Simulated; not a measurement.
## Run report: Pd, geometry relaxation

Pd (Fm-3m, 1 atom in the cell), computed with DFT, PBE, PAW with the program's default frozen-core files, scalar-relativistic, no spin polarisation.

The structure was built on a prototype by a generator; it need not be a known phase. It belongs to a series of runs on one base structure; here: bulk cell relaxed. Figures and captions count atoms from 1; the log counts them from 0 in places.

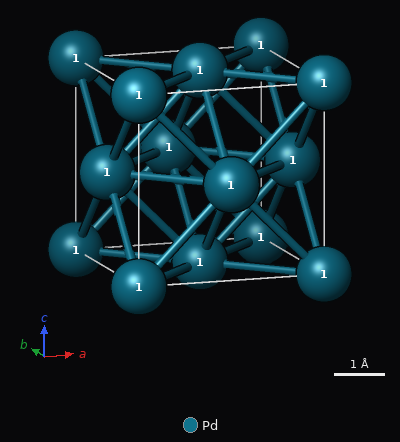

*The input geometry (ball-and-stick view of the cell 4 times as large as that of the calculation, set on its symmetry axes, seen slightly off an axis; atoms are numbered from 1 in the order of the input).*

Near neighbours in the crystal (not all of them lie inside the picture): Pd has 12 Pd at 2.79 Å.

## Input
```yaml
crystal:
  lattice:
    - [0.0, 1.9734833199, 1.9734833199]
    - [1.9734833199, 0.0, 1.9734833199]
    - [1.9734833199, 1.9734833199, 0.0]
  atoms:
    - { symbol: Pd, position: [0.0, 0.0, 0.0] }
kpoints:
  mp_grid: { grid: [19, 19, 19] }
scf:
  occupations: { method: fermi_dirac, width: 0.1 }
hamiltonian:
  xc: pbe
  pseudopotentials: { kind: paw }
output:
  forces: true
  stress: true
relax:
  f_tol: 0.005
  max_steps: 40
  cell: {}
```

Hardware: 2 threads of Intel Xeon (Sapphire Rapids), 64 GiB of memory available, shared host.

Command:
```bash
dft run input.yaml --threads 2 --pin off --max-ram 4096MiB --backend cpu --events-out ev --progress --plain --runs-dir out
```

## The program's output
```
Engine: dft, x86_64-unknown-linux-gnu
Pseudopotentials: kind: paw
Pseudopotential: Pd, paw, valence charge 18, recommended cutoff 420 eV (normal), Pd.paw
Functional definition: PBE
  parameter kappa = 0.804
  parameter beta = 0.06672455060314922
  exchange = pbe_x(kappa = kappa, mu = beta*pi^2/3)
  correlation = pbe_c(beta = beta)
Crystal: 1 atoms, lattice volume = 15.372 Å³
Basis set: ecut = 420 eV, 307 PW (Γ), exchange–correlation on 40×40×40 points (8 copies of the dense FFT grid, shifted against one another)
Bands: 13, of which v1, the nominal top of the filled ones, is band 9 counted from 1 (8 counted from 0)
Symmetry: 48 space group operations
Space group: Fm-3m (ITA 225), of the structure as read, at distance tolerance 2.5e-5 Å
k-points: 220 of 6859
Non-local potential: Pd, projectors of the file, l = 0: 2, l = 1: 2, l = 2: 2, l = 3: 1
PAW form: soft (Blöchl's): semilocal exchange-correlation on the pseudo side does not see the compensation charge
PAW one-centre angular grid: Pd, 590 points (default); XC on 64 Gauss nodes
Initial density: superposition of atomic densities (neutral atoms: chi_scale 0, normalization atom), corrected by the library's trained network
Initial wavefunctions: pseudopotential atomic-orbital guess
Functional: x = pbe(κ = 0.804, μ = 0.2195149727645171), c = pbe(β = 0.06672455060314922)
SCF iter   1: F=—  HF=-6972.884652 eV  |F-HF|=—  |Δ(HF+E_count)|=         —  Δρ=3.45e-3  dr2=1.33e-3  ethr=1.77e-3  ⟨swp⟩=5.0  Hψ=16566  notcnv=0
preconditioner: auto → none  [metal: Δε(μ)=0.007 eV  Ē_g=13.941 eV  σ=0.100 eV  W_gap=0.02  n_scr=8 (ndim 8)  ℏωp=29.9 eV  f_vac=0.000  D(μ)=2.12/eV (n_scr^D=26)  sad-step TF]
SCF iter   2: F=—  HF=-6972.884441 eV  |F-HF|=—  |Δ(HF+E_count)|=   2.11e-4  Δρ=1.40e-3  dr2=1.16e-4  ethr=7.37e-6  ⟨swp⟩=1.2  Hψ=4696  notcnv=0
SCF iter   3: F=—  HF=-6972.884542 eV  |F-HF|=—  |Δ(HF+E_count)|=   1.01e-4  Δρ=4.56e-4  dr2=1.53e-5  ethr=6.46e-7  ⟨swp⟩=1.0  Hψ=2867  notcnv=0
SCF iter   4: F=—  HF=-6972.884554 eV  |F-HF|=—  |Δ(HF+E_count)|=   1.23e-5  Δρ=4.28e-5  dr2=1.46e-7  ethr=8.49e-8  ⟨swp⟩=2.3  Hψ=3894  notcnv=0
iter 5 did not close the SCF: its close was put off for the readings that it lacked (scf_convergence_deferred on its scf_iter line)
SCF iter   5: F=-6972.884554 eV  HF=-6972.884554 eV  |F-HF|=9.16e-10  |Δ(HF+E_count)|=   5.59e-8  Δρ=6.42e-6  dr2=2.98e-9  ethr=8.11e-10  ⟨swp⟩=2.7  Hψ=4955  notcnv=0
SCF iter   6: F=-6972.884554 eV  HF=-6972.884554 eV  |F-HF|=4.00e-11  |Δ(HF+E_count)|=  3.37e-10  Δρ=1.35e-6  dr2=9.31e-11  ethr=1.65e-11  ⟨swp⟩=2.0  Hψ=7665  notcnv=0
SCF 1 converged in 6 iterations: F = -6972.884554 eV  dr2 = 9.31e-11
  greatest PAW one-centre occupation: 0.999 electrons in one spin orbital (limit 2), on the Pd atom at site 0 (counted from 0), in its partial waves of l = 0
relax step   1: F+E_penalty+E_count = -6972.88455426 eV  Δ(F+E_penalty+E_count) = +0.000e0 eV  max|allowed force component| = 0.000e0 eV/Å  Δτ_max = 0.0000 Å  P = -0.108 GPa  Ω = 15.372 Å³  (6 SCF iters, dr2 threshold 1.00e-7 eV, accepted)
Crystal: 1 atoms, lattice volume = 15.354 Å³
Initial density: handed on by an earlier stage of this run
Initial wavefunctions: those handed on with the density
iter 1 solved again at ethr=9.24e-9 eV; its pass at ethr=3.10e-3 eV (dr2=1.66e-6 eV) is discarded
SCF iter   1: F=—  HF=-6972.884563 eV  |F-HF|=—  |Δ(HF+E_count)|=         —  Δρ=1.19e-4  dr2=2.05e-6  ethr=9.24e-9  ⟨swp⟩=2.1  Hψ=18473  notcnv=0
preconditioner: auto → none  [metal: Δε(μ)=0.007 eV  Ē_g=13.939 eV  σ=0.100 eV  W_gap=0.02  n_scr=8 (ndim 8)  ℏωp=30.0 eV  f_vac=0.000  D(μ)=2.12/eV (n_scr^D=26)]
SCF iter   2: F=—  HF=-6972.884563 eV  |F-HF|=—  |Δ(HF+E_count)|=   6.55e-8  Δρ=7.54e-5  dr2=4.30e-7  ethr=9.24e-9  ⟨swp⟩=2.0  Hψ=3989  notcnv=0
SCF iter   3: F=—  HF=-6972.884563 eV  |F-HF|=—  |Δ(HF+E_count)|=   1.02e-7  Δρ=2.79e-5  dr2=6.11e-8  ethr=2.39e-9  ⟨swp⟩=2.3  Hψ=4287  notcnv=0
SCF iter   4: F=-6972.884563 eV  HF=-6972.884563 eV  |F-HF|=1.72e-10  |Δ(HF+E_count)|=  1.96e-10  Δρ=5.50e-6  dr2=2.21e-9  ethr=1.64e-10  ⟨swp⟩=3.1  Hψ=7833  notcnv=0
SCF 2 converged in 4 iterations: F = -6972.884563 eV  dr2 = 2.21e-9
relax step   2: F+E_penalty+E_count = -6972.88456279 eV  Δ(F+E_penalty+E_count) = -8.527e-6 eV  max|allowed force component| = 0.000e0 eV/Å  Δτ_max = 0.0000 Å  P = +0.083 GPa  Ω = 15.354 Å³  energy of the carried Pulay correction = +7.106e-6 eV  (4 SCF iters, dr2 threshold 2.94e-8 eV, accepted)
Crystal: 1 atoms, lattice volume = 15.362 Å³
iter 1 solved again at ethr=1.48e-9 eV; its pass at ethr=3.10e-3 eV (dr2=2.66e-7 eV) is discarded
SCF iter   1: F=—  HF=-6972.884561 eV  |F-HF|=—  |Δ(HF+E_count)|=         —  Δρ=4.74e-5  dr2=3.38e-7  ethr=1.48e-9  ⟨swp⟩=2.0  Hψ=18490  notcnv=0
preconditioner: auto → none  [metal: Δε(μ)=0.007 eV  Ē_g=13.935 eV  σ=0.100 eV  W_gap=0.02  n_scr=8 (ndim 8)  ℏωp=30.0 eV  f_vac=0.000  D(μ)=2.12/eV (n_scr^D=26)]
SCF iter   2: F=—  HF=-6972.884562 eV  |F-HF|=—  |Δ(HF+E_count)|=   3.18e-7  Δρ=3.00e-5  dr2=7.22e-8  ethr=1.48e-9  ⟨swp⟩=2.0  Hψ=3990  notcnv=0
SCF iter   3: F=-6972.884562 eV  HF=-6972.884562 eV  |F-HF|=9.27e-10  |Δ(HF+E_count)|=   1.84e-8  Δρ=1.07e-5  dr2=8.63e-9  ethr=9.63e-11  ⟨swp⟩=4.0  Hψ=8866  notcnv=0
SCF 3 converged in 3 iterations: F = -6972.884562 eV  dr2 = 8.63e-9
relax step   3: F+E_penalty+E_count = -6972.88456170 eV  Δ(F+E_penalty+E_count) = +1.088e-6 eV  max|allowed force component| = 0.000e0 eV/Å  Δτ_max = 0.0000 Å  P = -0.000 GPa  Ω = 15.362 Å³  energy of the carried Pulay correction = +4.021e-6 eV  (3 SCF iters, dr2 threshold 1.73e-8 eV, accepted)
Initial wavefunctions: pseudopotential atomic-orbital guess (no wavefunctions were taken with the density)
iter 1 solved again at ethr=1.36e-8 eV; its pass at ethr=3.10e-3 eV (dr2=2.44e-6 eV) is discarded
SCF iter   1: F=—  HF=-6972.884557 eV  |F-HF|=—  |Δ(HF+E_count)|=         —  Δρ=1.00e-5  dr2=8.04e-9  ethr=1.36e-8  ⟨swp⟩=2.5  Hψ=23369  notcnv=0
SCF iter   2: F=—  HF=-6972.884557 eV  |F-HF|=—  |Δ(HF+E_count)|=   1.73e-7  Δρ=5.74e-6  dr2=1.75e-9  ethr=4.47e-11  ⟨swp⟩=2.5  Hψ=4344  notcnv=0
SCF iter   3: F=—  HF=-6972.884557 eV  |F-HF|=—  |Δ(HF+E_count)|=  5.11e-10  Δρ=2.61e-6  dr2=1.09e-9  ethr=9.69e-12  ⟨swp⟩=2.2  Hψ=4696  notcnv=0
SCF iter   4: F=-6972.884557 eV  HF=-6972.884557 eV  |F-HF|=0.00e0  |Δ(HF+E_count)|=  2.34e-10  Δρ=2.18e-7  dr2=1.54e-12  ethr=1.00e-12  ⟨swp⟩=4.2  Hψ=12416  notcnv=0
SCF 4 converged in 4 iterations: F = -6972.884557 eV  dr2 = 1.54e-12
relax step   4: F+E_penalty+E_count = -6972.88455719 eV  Δ(F+E_penalty+E_count) = +4.506e-6 eV  max|allowed force component| = 0.000e0 eV/Å  Δτ_max = 0.0000 Å  P = +0.000 GPa  Ω = 15.362 Å³  stress off target by 3.86e-4 GPa  SCF on the basis re-selected at this cell (its energy is not comparable with the rows above)  (4 SCF iters)
```

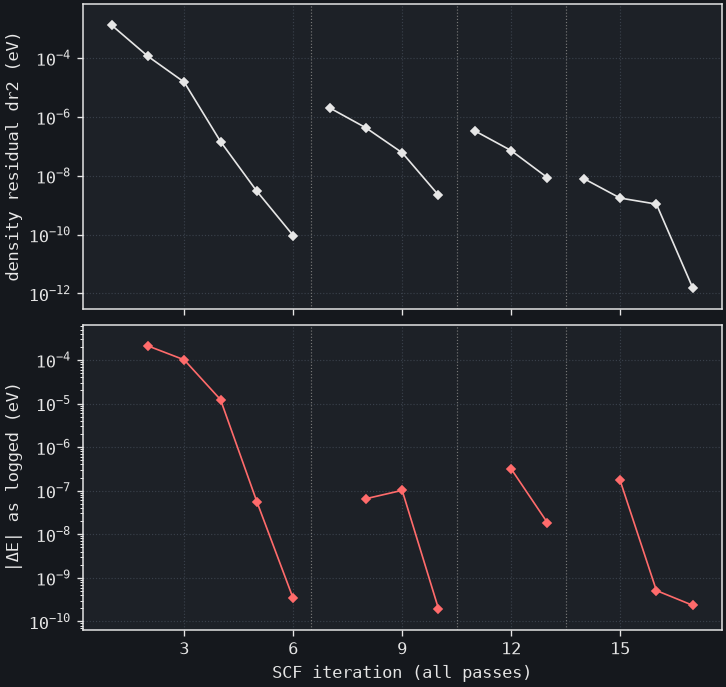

*Convergence of the self-consistent field: density residual dr2 and size of the energy change against the SCF iteration. The dotted lines part the SCF passes of the relaxation: geometry steps, rejected trials and re-solves on a re-selected basis.*

The passes take 6, 4, 3 and 4 iterations.

```
basis re-selected at this cell: Δ(F+E_penalty+E_count) = +4.506e-6 eV, ΔP = +0.001 GPa vs the last step (what re-selecting the basis moved, of the pressure what is left beyond the Pulay correction that the steps carried, after the strain that the cell walked since its last selection, with what the two solves' SCF thresholds leave and, on support functions, any second-order correction that the steps lacked; it is no measure of the basis error at this ecutwfc). This SCF's stress stands 3.86e-4 GPa from its target on what of the cell is left free (relax.cell.stress_tol is 5.00e-2 GPa) and its largest allowed force component is 0.00e0 eV/Å (relax.f_tol is 5.00e-3 eV/Å): within both
SCF converged after 4 iterations
Free energy (F): -6972.884557 eV
Harris-Foulkes:  -6972.884557 eV  (|F-HF|=0.00e0)
Internal energy: -6972.818022 eV  (E = F + TS)
E sigma→0 (E₀):  -6972.851290 eV
Entropy (-TS):   -0.066535 eV (-66.535 meV/atom)
Fermi energy:    18.792866 eV
--- Per-component energies (eV) ---
  E_band       = -152.837257
  E_kinetic    = 513.103447
  E_local      = -1805.825478  (includes V_loc(G=0)·N_el)
  E_nonlocal   = 217.242477
  E_hartree    = 731.661408
  E_xc         = -168.445798
  E_vxc        = -211.311729  (∫ρ·V_xc dr)
  E_paw        = -3750.209634  (= ΣΔE_a)
  E_vpaw       = -329.369004  (= ΣTr[D̂ρ^β])
  E_aug_tail   = 0.000203  (compensation charges beyond the density's cutoff)
  E_ewald      = -2710.344648
  E_smearing   = -0.066535  (= −TS)
  E_closure    = 0.000000  (closes the sum)
  Σ components = -6972.884557   (vs F -6972.884557, Δ=0.00e0)
--- Forces (eV/Å), atoms counted from 1 ---
  atom   1  Pd    -0.00000000     0.00000000     0.00000000
  max |Σ_I F_I| component: 4.11e-32 eV/Å
--- Stress (GPa, compression-positive) ---
        0.000386      -0.000000      -0.000000
       -0.000000       0.000386       0.000000
       -0.000000       0.000000       0.000386
  P = ⅓ Tr σ = 0.0004 GPa (0.004 kbar)
--- Relaxed structure (3 steps of the walk, 3 accepted, 1 SCFs on fresh bases) ---
  F+E_penalty+E_count = -6972.88455719 eV   max|allowed force component| = 0.000e0 eV/Å   (the final SCF, on the basis selected at the relaxed cell)
  cell:  # Å, volume = 15.3619 Å³
    - [-1.6559959106910668e-34, 1.9730521974992896, 1.9730521974992896]
    - [1.9730521974992896, 3.8215290246716945e-35, 1.9730521974992896]
    - [1.9730521974992896, 1.9730521974992896, -3.3119918213821335e-34]
  atoms:
    - { symbol: Pd, position: [0.0, 0.0, 0.0] }
```

## Trajectory as extended XYZ (Å, eV, eV/Å), 4 frames, from step=1 to step=4
```
1
Lattice="0.0000 1.9735 1.9735 1.9735 0.0000 1.9735 1.9735 1.9735 0.0000" Properties=species:S:1:pos:R:3:forces:R:3 step=1 energy=-6972.88455 pressure_GPa=-0.11
Pd    0.0000    0.0000    0.0000    0.0000   0.0000   0.0000
1
Lattice="0.0000 1.9727 1.9727 1.9727 0.0000 1.9727 1.9727 1.9727 0.0000" Properties=species:S:1:pos:R:3:forces:R:3 step=2 energy=-6972.88456 pressure_GPa=0.08
Pd    0.0000    0.0000    0.0000    0.0000   0.0000   0.0000
1
Lattice="0.0000 1.9731 1.9731 1.9731 0.0000 1.9731 1.9731 1.9731 0.0000" Properties=species:S:1:pos:R:3:forces:R:3 step=3 energy=-6972.88456 pressure_GPa=-0.00
Pd    0.0000    0.0000    0.0000    0.0000   0.0000   0.0000
1
Lattice="0.0000 1.9731 1.9731 1.9731 0.0000 1.9731 1.9731 1.9731 0.0000" Properties=species:S:1:pos:R:3:forces:R:3 step=4 energy=-6972.88456 pressure_GPa=0.00
Pd    0.0000    0.0000    0.0000    0.0000   0.0000   0.0000
```

## Results in brief

| quantity | value |
| --- | --- |
| outcome | converged |
| space group (tolerance 0.01 Å) | Fm-3m (225) |
| electrons treated | 18 |
| free energy | −6972.8846 eV |
| Fermi energy | 18.793 eV |
| pressure | 0.00 GPa |
| final volume | 15.36 Å³ |
| largest force (length of the vector) at the end | under 0.001 eV/Å |
| final cell | a = 2.790 Å, b = 2.790 Å, c = 2.790 Å, α = 60.00°, β = 60.00°, γ = 60.00° |
| wall time | 2.7 s (CPU time 4.9 s) |
| peak memory | 0.38 GiB |
